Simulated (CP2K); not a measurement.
# HBr (SMILES Br): HF/ccGRB-D (core potential, ngrids 4)

Aim: the energy change on altering one bond length of HBr at HF/ccGRB-D (core potential, ngrids 4), from 2 runs. 

The calculation is run with CP2K 2026.2.

2 further runs of the same task are left out: 2 set aside as unsound or not needed. Runs told in other sessions of the task aren't counted.

## (1) The structure to begin with

HBr: 2 atoms, total charge 0, spin state singlet. SMILES: `Br`. Geometry: relaxed at PBE0-D4/def2-TZVP.

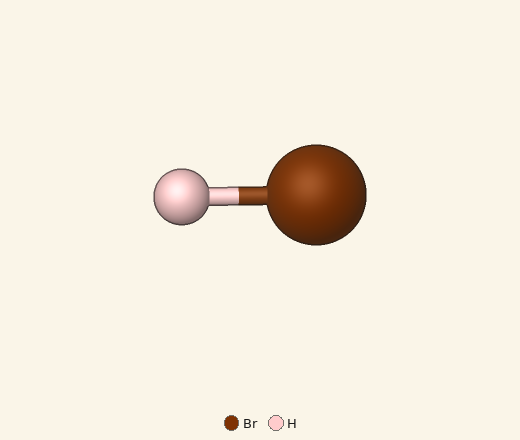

Viewed from a chosen angle; bromine brown, hydrogen pink.

## (2) The energy at HF/ccGRB-D (core potential, ngrids 4)

Input file molecule.xyz:

```xyz
2

Br    -0.603220     0.217960    -0.305050
H      0.603220    -0.217960     0.305050
```

Input file mol.inp:

```
&GLOBAL
    PROJECT mol
    RUN_TYPE ENERGY
    PRINT_LEVEL MEDIUM
&END GLOBAL
&FORCE_EVAL
    METHOD QUICKSTEP
    &DFT
        BASIS_SET_FILE_NAME BASIS_ccGRB_UZH
        POTENTIAL_FILE_NAME POTENTIAL_UZH
        &QS
            METHOD GPW
            EPS_DEFAULT 1.0E-10
        &END QS
        &MGRID
            CUTOFF 280
            REL_CUTOFF 50
            NGRIDS 4
        &END MGRID
        &POISSON
            PERIODIC NONE
            POISSON_SOLVER WAVELET
        &END POISSON
        &SCF
            SCF_GUESS ATOMIC
            EPS_SCF 1.0E-07
            MAX_SCF 80
            ADDED_MOS 3
            &DIAGONALIZATION
                ALGORITHM STANDARD
            &END DIAGONALIZATION
            &MIXING
                METHOD DIRECT_P_MIXING
                ALPHA 0.4
            &END MIXING
        &END SCF
        &XC
            &XC_FUNCTIONAL NONE
            &END XC_FUNCTIONAL
            &HF
                FRACTION 1
                &SCREENING
                    EPS_SCHWARZ 1.0E-09
                &END SCREENING
                &MEMORY
                    MAX_MEMORY 1050
                &END MEMORY
            &END HF
        &END XC
        &PRINT
            &MOMENTS
                PERIODIC F
                REFERENCE COM
                MAX_MOMENT 1
            &END MOMENTS
            &MO ON
                ENERGIES T
                OCCUPATION_NUMBERS T
                NDIGITS 6
                &EACH
                    QS_SCF 0
                &END EACH
                ADD_LAST NUMERIC
            &END MO
            &HIRSHFELD OFF
            &END HIRSHFELD
        &END PRINT
    &END DFT
    &SUBSYS
        &CELL
            ABC 8.2 8.2 8.2
            PERIODIC NONE
        &END CELL
        &TOPOLOGY
            COORD_FILE_NAME molecule.xyz
            COORD_FILE_FORMAT XYZ
            &CENTER_COORDINATES
            &END CENTER_COORDINATES
        &END TOPOLOGY
        &KIND Br
            BASIS_SET ccGRB-D-q7
            POTENTIAL GTH-PBE0-q7
        &END KIND
        &KIND H
            BASIS_SET ccGRB-D-q1
            POTENTIAL GTH-PBE0-q1
        &END KIND
    &END SUBSYS
&END FORCE_EVAL
```

Launch:

```console
$ OMP_NUM_THREADS=1 cp2k.psmp -i mol.inp > mol.out 2>&1
```

What it wrote:

```text
CP2K| version string:                                       CP2K version 2026.2
 CP2K| Input file name                                                   mol.inp

 GLOBAL| Basis set file name                                     BASIS_ccGRB_UZH
 GLOBAL| Potential file name                                       POTENTIAL_UZH
 GLOBAL| Coordinate file name                                       molecule.xyz
 GLOBAL| Method name                                                        CP2K
 GLOBAL| Project name                                                        mol
 GLOBAL| Run type                                                         ENERGY
 GLOBAL| FFT library                                                       FFTW3
 GLOBAL| Diagonalization library                                       ScaLAPACK
 GLOBAL| Global print level                                               MEDIUM
 GLOBAL| Total number of message passing processes                             1
 GLOBAL| Number of threads for this process                                    1
 GLOBAL| CPU model name                                                  UNKNOWN

 CELL| Volume [angstrom^3]:                                           551.368000
 CELL| Vector a [angstrom]:       8.200     0.000     0.000   |a| =     8.200000
 CELL| Vector b [angstrom]:       0.000     8.200     0.000   |b| =     8.200000
 CELL| Vector c [angstrom]:       0.000     0.000     8.200   |c| =     8.200000
 CELL| Angle (b,c), alpha [degree]:                                    90.000000
 CELL| Angle (a,c), beta  [degree]:                                    90.000000
 CELL| Angle (a,b), gamma [degree]:                                    90.000000
 CELL| Numerically orthorhombic:                                             YES
 CELL| Periodicity                                                          NONE

 GENERATE|  Preliminary Number of Bonds generated:                             0
 GENERATE|  Achieved consistency in connectivity generation.

 DFT| Spin restricted Kohn-Sham (RKS) calculation                            RKS
 DFT| Multiplicity                                                             1
 DFT| Number of spin states                                                    1
 DFT| Charge                                                                   0
 DFT| Self-interaction correction (SIC)                                       NO
 DFT| Cutoffs: density                                              1.000000E-10
 DFT|          gradient                                             1.000000E-10
 DFT|          tau                                                  1.000000E-10
 DFT|          cutoff_smoothing_range                               0.000000E+00
 DFT| XC density smoothing                                                  NONE
 DFT| XC derivatives                                                          PW

 FUNCTIONAL| NO EXCHANGE-CORRELATION FUNCTIONAL USED.

 QS| Method:                                                                 GPW
 QS| Density plane wave grid type                        NON-SPHERICAL FULLSPACE
 QS| Number of grid levels:                                                    4
 QS| Density cutoff [a.u.]:                                                140.0
 QS| Multi grid cutoff [a.u.]: 1) grid level                               140.0
 QS|                           2) grid level                                46.7
 QS|                           3) grid level                                15.6
 QS|                           4) grid level                                 5.2
 QS| Grid level progression factor:                                          3.0
 QS| Relative density cutoff [a.u.]:                                        25.0
 QS| Interaction thresholds: eps_pgf_orb:                                1.0E-05
 QS|                         eps_filter_matrix:                          0.0E+00
 QS|                         eps_core_charge:                            1.0E-12
 QS|                         eps_rho_gspace:                             1.0E-10
 QS|                         eps_rho_rspace:                             1.0E-10
 QS|                         eps_gvg_rspace:                             1.0E-05
 QS|                         eps_ppl:                                    1.0E-02
 QS|                         eps_ppnl:                                   1.0E-07

 ATOMIC KIND INFORMATION

  1. Atomic kind: Br                                    Number of atoms:       1

     Orbital Basis Set                                                ccGRB-D-q7

       Number of orbital shell sets:                                           2
       Number of orbital shells:                                               5
       Number of primitive Cartesian functions:                                5
       Number of Cartesian basis functions:                                   14
       Number of spherical basis functions:                                   13
       Norm type:                                                              2

       Atomic covalent radius [Angstrom]:                                  1.140

       Atomic van der Waals radius [Angstrom]:                             1.850

     GTH Potential information for                                   GTH-PBE0-q7
       Gaussian exponent of the core charge distribution:               2.090438
       Electronic configuration (s p d ...):                       2   5   0   0

  2. Atomic kind: H                                     Number of atoms:       1

     Orbital Basis Set                                                ccGRB-D-q1

       Number of orbital shell sets:                                           2
       Number of orbital shells:                                               3
       Number of primitive Cartesian functions:                                5
       Number of Cartesian basis functions:                                    5
       Number of spherical basis functions:                                    5
       Norm type:                                                              2

       Atomic covalent radius [Angstrom]:                                  0.320

       Atomic van der Waals radius [Angstrom]:                             1.090

     GTH Potential information for                                   GTH-PBE0-q1
       Gaussian exponent of the core charge distribution:              12.438305
       Electronic configuration (s p d ...):                       1   0   0   0

 MOLECULE KIND INFORMATION

 All atoms are their own molecule, skipping detailed information

 TOTAL NUMBERS AND MAXIMUM NUMBERS

  Total number of            - Atomic kinds:                                   2
                             - Atoms:                                          2
                             - Shell sets:                                     4
                             - Shells:                                         8
                             - Primitive Cartesian functions:                 10
                             - Cartesian basis functions:                     19
                             - Spherical basis functions:                     18

  Maximum angular momentum of- Orbital basis functions:                        2
                             - Local part of the GTH pseudopotential:          2
                             - Non-local part of the GTH pseudopotential:      4

 MODULE QUICKSTEP: ATOMIC COORDINATES IN ANGSTROM

   Atom Kind Element         X             Y             Z       Z(eff)     Mass
      1    1 Br   35      3.496780      4.317960      3.794950   7.0000  79.9040
      2    2 H     1      4.703220      3.882040      4.405050   1.0000   1.0079

 SCF PARAMETERS         Density guess:                                    ATOMIC
                        --------------------------------------------------------
                        max_scf:                                              80
                        max_scf_history:                                       0
                        max_diis:                                              4
                        --------------------------------------------------------
                        eps_scf:                                        1.00E-07
                        eps_scf_history:                                0.00E+00
                        eps_diis:                                       1.00E-01
                        eps_eigval:                                     1.00E-05
                        --------------------------------------------------------
                        level_shift [a.u.]:                             0.000000
                        added MOs                                         3    0
                        --------------------------------------------------------
                        Mixing method:                           DIRECT_P_MIXING
                        --------------------------------------------------------
                        No outer SCF

 PW_GRID| Information for grid number                                          1
 PW_GRID| Cutoff [a.u.]                                                    140.0
 PW_GRID| spherical cutoff:                                                   NO
 PW_GRID|   Bounds   1            -45      44                Points:          90
 PW_GRID|   Bounds   2            -45      44                Points:          90
 PW_GRID|   Bounds   3            -45      44                Points:          90
 PW_GRID| Volume element (a.u.^3)  0.5104E-02     Volume (a.u.^3)      3720.8157
 PW_GRID| Grid span                                                    FULLSPACE
 [... coarser grids ...]

 POISSON| Solver                                                         WAVELET
 POISSON| Wavelet| Scaling function                                           40
 POISSON| Periodicity                                                       NONE

  HFX_INFO| Replica ID:                                                        1
  HFX_INFO| FRACTION:                                               1.0000000000
  HFX_INFO| Interaction Potential:                                       COULOMB
  HFX_INFO| EPS_SCHWARZ:                                                 1.0E-09
  HFX_INFO| EPS_SCHWARZ_FORCES                                           1.0E-07
  HFX_INFO| EPS_STORAGE_SCALING:                                         1.0E+00
  HFX_INFO| NBINS:                                                            64
  HFX_INFO| BLOCK_SIZE:                                                        1
  HFX_INFO| Number of periodic shells considered:                           NONE
  HFX_INFO| Number of periodic cells considered:                            NONE

 Extrapolation method: initial_guess

 Atomic guess: The first density matrix is obtained in terms of atomic orbitals
               and electronic configurations assigned to each atomic kind

 [... atomic calculations of the guess ...]

 Re-scaling the density matrix to get the right number of electrons
                  # Electrons              Trace(P)               Scaling factor
                            8                 8.000                        1.000

 Number of electrons:                                                          8
 Number of occupied orbitals:                                                  4
 Number of molecular orbitals:                                                 7

 Number of orbital functions:                                                 18
 Number of independent orbital functions:                                     18

 SCF WAVEFUNCTION OPTIMIZATION

  Step     Update method      Time    Convergence         Total energy    Change
  ------------------------------------------------------------------------------

     1 P_Mix/Diag. 0.40E+00    0.5     0.64340075       -13.6807342135 -1.37E+01
     2 P_Mix/Diag. 0.40E+00    0.2     0.34877104       -13.7111292303 -3.04E-02
     3 P_Mix/Diag. 0.40E+00    0.2     0.18867464       -13.7395961734 -2.85E-02
     4 P_Mix/Diag. 0.40E+00    0.2     0.12686361       -13.7613407711 -2.17E-02
     5 P_Mix/Diag. 0.40E+00    0.2     0.08592289       -13.7764097171 -1.51E-02
     6 DIIS/Diag.  0.11E-01    0.2     0.06975173       -13.7863173280 -9.91E-03
     7 DIIS/Diag.  0.61E-03    0.2     0.00063523       -13.8028981762 -1.66E-02
     8 DIIS/Diag.  0.28E-03    0.2     0.00013845       -13.8028988681 -6.92E-07
     9 DIIS/Diag.  0.72E-04    0.2     0.00010251       -13.8028989185 -5.04E-08
    10 DIIS/Diag.  0.41E-04    0.2     0.00001509       -13.8028989212 -2.69E-09
    11 DIIS/Diag.  0.71E-05    0.2     0.00000771       -13.8028989220 -7.54E-10
    12 DIIS/Diag.  0.69E-06    0.2     0.00000079       -13.8028989220 -4.81E-11
    13 DIIS/Diag.  0.94E-07    0.2     0.00000016       -13.8028989220 -7.73E-13
    14 DIIS/Diag.  0.85E-08    0.2     6.7334E-09       -13.8028989220 -1.78E-15

  *** SCF run converged in    14 steps ***

  Electronic density on regular grids:         -7.9999999999        0.0000000001
  Core density on regular grids:                7.9999999989       -0.0000000011
  Total charge density on r-space grids:       -0.0000000010
  Total charge density g-space grids:          -0.0000000010

  Overlap energy of the core charge distribution:               0.00000099224780
  Self energy of the core charge distribution:                -29.67041569698727
  Core Hamiltonian energy:                                      6.66505966688839
  Hartree energy:                                              11.88989524111232
  Exchange-correlation energy:                                  0.00000000000000
  Hartree-Fock Exchange energy:                                -2.68743912528952

  Total energy:                                               -13.80289892202828

 MO| EIGENVALUES AND OCCUPATION NUMBERS
 MO|
 MO|  Index      Eigenvalue [a.u.]        Eigenvalue [eV]             Occupation
 MO|      1              -1.058865             -28.813172               2.000000
 MO|      2              -0.577190             -15.706136               2.000000
 MO|      3              -0.431253             -11.734991               2.000000
 MO|      4              -0.431253             -11.734990               2.000000
 MO|      5               0.141079               3.838962               0.000000
 MO|      6               0.270998               7.374221               0.000000
 MO|      7               0.335347               9.125245               0.000000
 MO| Sum:                                                               8.000000
 MO| E(Fermi):           -0.431253 a.u.        -11.734990 eV
 MO| Band gap:            0.572332 a.u.         15.573952 eV

 !-----------------------------------------------------------------------------!
                     Mulliken Population Analysis

 #  Atom  Element  Kind  Atomic population                           Net charge
       1     Br       1          7.130938                             -0.130938
       2     H        2          0.869062                              0.130938
 # Total charge                              8.000000                 -0.000000

 !-----------------------------------------------------------------------------!

 ELECTRIC/MAGNETIC MOMENTS
  Reference Point [Bohr]              6.63635709      8.14949995      7.18577842
  Charges
    Electronic=     -8.00000000    Core=     8.00000000    Total=    -0.00000000
  Dipoles are based on the traditional operator.
  Dipole moment [Debye]
    X=  0.8668931E+00 Y= -0.3132317E+00 Z=  0.4383861E+00  Total=      1.0206861

 ENERGY| Total FORCE_EVAL ( QS ) energy [hartree]            -13.802898922028277

 MEMORY| Estimated peak process memory [MiB]                                 353

 -------------------------------------------------------------------------------
 ----                             MULTIGRID INFO                            ----
 -------------------------------------------------------------------------------
 count for grid        1:           1338          cutoff [a.u.]          140.00
 count for grid        2:            880          cutoff [a.u.]           46.67
 count for grid        3:            620          cutoff [a.u.]           15.56
 count for grid        4:             45          cutoff [a.u.]            5.19
 total gridlevel count  :           2883

 -------------------------------------------------------------------------------
 -                                                                             -
 -                                T I M I N G                                  -
 -                                                                             -
 -------------------------------------------------------------------------------
 SUBROUTINE                       CALLS  ASD         SELF TIME        TOTAL TIME
                                MAXIMUM       AVERAGE  MAXIMUM  AVERAGE  MAXIMUM
 CP2K                                 1  1.0    0.031    0.031    4.015    4.015
 qs_energies                          1  2.0    0.000    0.000    3.796    3.796
 scf_env_do_scf                       1  3.0    0.000    0.000    3.670    3.670
 scf_env_do_scf_inner_loop           14  4.0    0.001    0.001    3.670    3.670
 qs_ks_update_qs_env                 14  5.0    0.000    0.000    2.893    2.893
 rebuild_ks_matrix                   14  6.0    0.000    0.000    2.892    2.892
 qs_ks_build_kohn_sham_matrix        14  7.0    0.002    0.002    2.892    2.892
 fft_wrap_pw1pw2                    174  9.1    0.002    0.002    2.074    2.074
 pw_poisson_solve                    14  8.0    0.062    0.062    2.005    2.005
 fft_wrap_pw1pw2_140                 87  9.8    0.017    0.017    1.985    1.985
 fft3d_s                            175 11.1    1.370    1.370    1.379    1.379
 ps_wavelet_solve                    14  9.0    0.890    0.890    0.898    0.898
 qs_rho_update_rho_low               15  5.0    0.000    0.000    0.836    0.836
 calculate_rho_elec                  15  6.0    0.035    0.035    0.836    0.836
 density_rs2pw                       15  7.0    0.001    0.001    0.765    0.765
 -------------------------------------------------------------------------------

 -------------------------------------------------------------------------------
```

Wall time 4.5 s (1 thread of Arm Neoverse V1, shared host); peak memory 0.34 GiB.

(Part 1 of 2 ends here.)
